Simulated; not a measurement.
In doubt: masses and optical values from hybrid runs of this build are listed as unsure (in some of the runs), which bears on the screening that GW takes from such a start.

System: WS2 (2H monolayer).

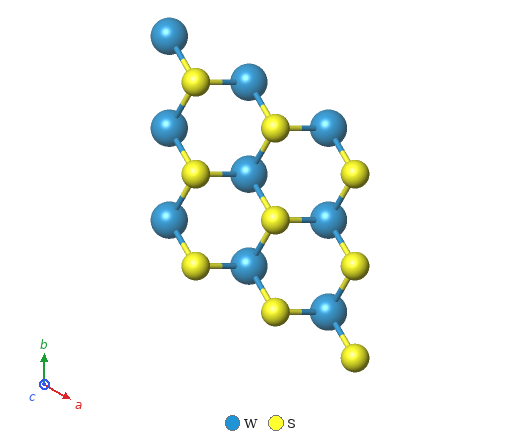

The structure (tungsten blue, sulfur yellow). 3×3×1 cells are drawn.

The cell holds 3 atoms: 1 W and 2 S. Its edges and angles: a = 3.160 Å, b = 3.160 Å, c = 29.500 Å, α = 90.0°, β = 90.0°, γ = 120.0°. Vacuum lies along c.

```
W S
1.0
     3.15958    0.00000    0.00000
    -1.57979    2.73628    0.00000
     0.00000    0.00000   29.50000
W S
1 2
Direct
  0.33333 0.66667 0.50000
  0.66667 0.33333 0.55343
  0.66667 0.33333 0.44657
```

The structure was relaxed with PBE-D3(BJ). The runs that relaxed it are not among those shown. Spin-orbit coupling is left out unless a run names it. PAW set soft_1, made with PBE.

Gaps computed with an electronic-structure code without a self-energy: HSE06 2.42 eV.

Question: Estimate the G0W0@HSE06 gap with 9×9×1 mesh, 229 empty bands, screening to 54 eV, default PAW files.

About 3.00 eV: on its mesh the run moves the gap from 2.42 eV by +0.58 eV. Bands and cutoff are finite, so the gap is not at the basis limit. The miss can reach some tenths of an eV and take either sign; the mesh is an error of its own. The mesh in the plane is coarse for a sheet; gap and any exciton binding can still move on denser ones. The many-body steps are scalar-relativistic: spin-orbit coupling is not in them.

What the underlying runs cost (HSE06, WS2, 3 atoms, k-mesh 9×9×1, cutoff 420 eV), all on 1 × NVIDIA H100 80GB HBM3 (shared by up to 6 runs) with 3 threads of AMD EPYC 7R13 (Zen 3), shared host:

| run | empty bands | screening cutoff | frequencies | wall time |
| --- | --- | --- | --- | --- |
| SCF and bands | – | – | – | 39 s |
| G0W0 | 229 | 54 eV | contour deformation | 72 s |

[Paths, hosts, dates, memory and timing lines, banners, echoed tables and standing remarks are left out of the program output.]

[Logs are printed without paths, hosts, clocks, repeated set-up lines and the standing remarks that a program may print on its own settings, such as how far it seeks lower states.]

[Runs of the session that timed out or met a known fault of the program may be left out.]

[Cells called generated may have been cut or substituted from an entry of the Crystallography Open Database or the Materials Project.]

[Hosts, paths, dates, database ids (printed as entryN), source tags and the programs' standing remarks are cut or masked in the printed files.]
